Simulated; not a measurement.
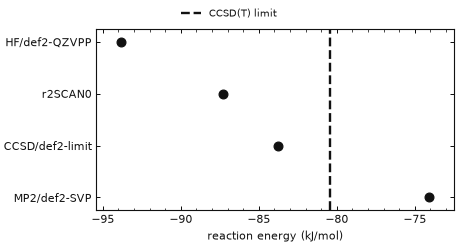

Electronic reaction energy of CH₅Cl₂GeN (C[NH][GeH]([Cl])[Cl]) + GeSiH₃F₃ (F[Si](F)(F)[GeH3]) → Ge₂H₄Cl₂ ([Cl][GeH]([Cl])[GeH3]) + CH₄F₃NSi (CN[Si](F)(F)F) (SMILES in brackets) at several levels (functionals in def2-TZVPP unless a basis is named), isolated molecules at PBE0-D4 triple-zeta geometries, minima by their frequencies, no zero-point or thermal terms. The line is frozen-core CCSD(T) at the basis limit (MP2 extrapolated from triple and quadruple zeta, plus CCSD(T) less MP2 in a smaller set). The distance of MP2/def2-SVP to the limit includes basis error.

Question: What range do the values span, the line included?

Answer: From −93.9 kJ/mol (HF/def2-QZVPP) to −74.1 kJ/mol (MP2/def2-SVP).

Question: What do zero-point energy and temperature add?

Answer: Zero-point change 0.8 kJ/mol; at 298.15 K and 1 bar the CCSD(T) limit plus thermal terms gives an enthalpy of reaction of −79.4 and a free energy of −83.5 kJ/mol (harmonic PBE0-D4 modes, ideal gas).

Known limits of this run: no scalar relativity up to krypton; outer-core shells are correlated without core-valence functions, which makes the correlated values less sure; one conformer of each flexible molecule.
